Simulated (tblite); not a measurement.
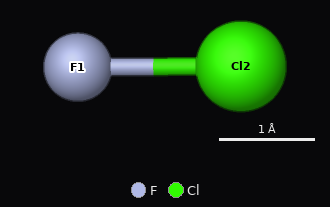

**Figure 1.** The structure as given in the input (ball-and-stick view, seen on its broad side; atoms are numbered from 1 in the order of the input). Bond lengths as drawn: Cl–F 1.72 Å.

**Geometry relaxation, with input and output: ClF**

ClF (chlorine fluoride), SMILES FCl, computed with GFN2-xTB geometry optimisation, gas phase (tblite 0.8.0).

Input:
```
{"job": {"kind": "relax", "xc": "GFN2-xTB", "basis": "xTB"}, "charge": 0, "multiplicity": 1}
F      0.864300    -0.006100    -0.005300
Cl    -0.858800     0.008700    -0.023000
```

The first line tells a small driver script what to run in tblite; the rest is the geometry in Å.

Hardware: 1 CPU thread, shared host.

Launched with:
```bash
OMP_NUM_THREADS=1 python <driver script> task.json out
```

Log:
```
step      E/eV     max force
  0    -250.83600    0.760
  1    -250.84846    0.381
  2    -250.85226    0.038
  3    -250.85229    0.002
```

Trajectory as extended XYZ (Å, eV, eV/Å), 4 frames, from step=0 to step=3:
```
2
Properties=species:S:1:pos:R:3:forces:R:3 step=0 energy=-250.83600
F     0.8643   -0.0061   -0.0053   -0.7600   0.0070  -0.0080
Cl   -0.8588    0.0087   -0.0230    0.7600  -0.0070   0.0080
2
Properties=species:S:1:pos:R:3:forces:R:3 step=1 energy=-250.84846
F     0.8534   -0.0060   -0.0054   -0.3810   0.0030  -0.0040
Cl   -0.8479    0.0086   -0.0229    0.3810  -0.0030   0.0040
2
Properties=species:S:1:pos:R:3:forces:R:3 step=2 energy=-250.85226
F     0.8425   -0.0059   -0.0055    0.0380   0.0000   0.0000
Cl   -0.8370    0.0085   -0.0228   -0.0380   0.0000   0.0000
2
Properties=species:S:1:pos:R:3:forces:R:3 step=3 energy=-250.85229
F     0.8435   -0.0059   -0.0055   -0.0020   0.0000   0.0000
Cl   -0.8380    0.0085   -0.0228    0.0020   0.0000   0.0000
```

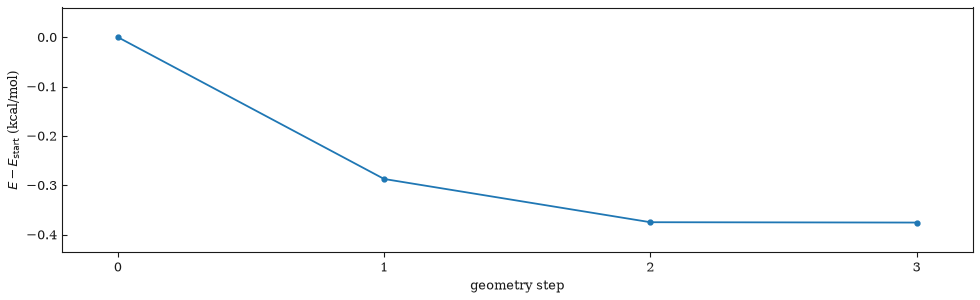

**Figure 2.** Progress of the relaxation, step by step (steps are counted from 0).

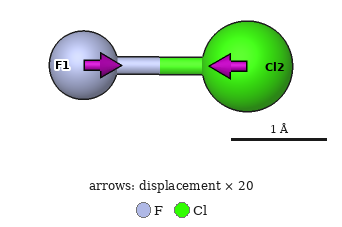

**Figure 3.** The starting structure with the displacements as pink arrows, magnified 20 times (ball-and-stick view, seen at a tilt). The two geometries are laid on each other by the best rigid fit. The largest moves after the best rigid fit, 0.021 Å, are those of F1 and Cl2. By element the largest moves are F 0.021 Å, Cl 0.021 Å. Distances before and after: F1–Cl2 1.723 → 1.682 Å. The energy falls by 0.38 kcal/mol in 3 geometry steps. The largest force component goes from 0.76 to 0.002 eV/Å. (Atoms are counted from 1 in the order of the input.)

Key numbers:

- outcome: converged
- total energy: −250.8523 eV
- peak memory: 0.19 GiB

Timing: the GFN2-xTB geometry optimisation behind this (2 atoms in its input) took 0.01 s of wall time on one thread of Intel Xeon Platinum 8375C. The machine was shared with other jobs, which can slow a run.
